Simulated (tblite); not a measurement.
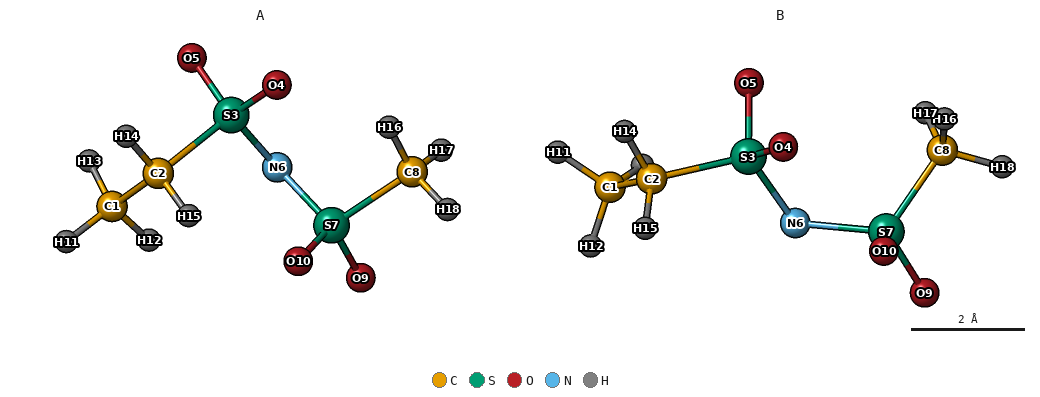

Two geometries of C3H8NO4S2 (charge −1), drawn at one scale. One is the start of a relaxation, the other its converged end. Style: ball-and-stick. Shown at a tilt.

These are results of GFN2-xTB geometry optimisation, gas phase (tblite), not measurements. 

### Which geometry has the lower energy?

Structure A is the relaxed one. The atom that moves furthest after the best rigid fit is H11 (1.77 Å). By element the largest moves are H 1.77 Å, O 1.35 Å, N 1.12 Å, S 0.86 Å, C 0.61 Å. Some distances before and after: N6–S7 1.710 → 1.586 Å, S3–N6 1.705 → 1.588 Å, S7–O10 1.522 → 1.455 Å, S7–C8 1.765 → 1.822 Å. Among the angles between lasting bonds that change: N6–S7–C8 115.5° → 106.9°, S7–C8–H17 114.5° → 107.2°, H16–C8–H18 105.3° → 112.1°. Groups turn about S3–N6 by about 70°, C1–C2 by about 45°, S7–C8 by about 40°. Over 150 geometry steps the energy falls by 168.5 kJ/mol.

Cost: the GFN2-xTB geometry optimisation behind this (18 atoms in its input) needed 1.3 s (wall time) on one thread of Arm Neoverse V1, with a peak memory of 0.18 GiB. The host was shared with other jobs.
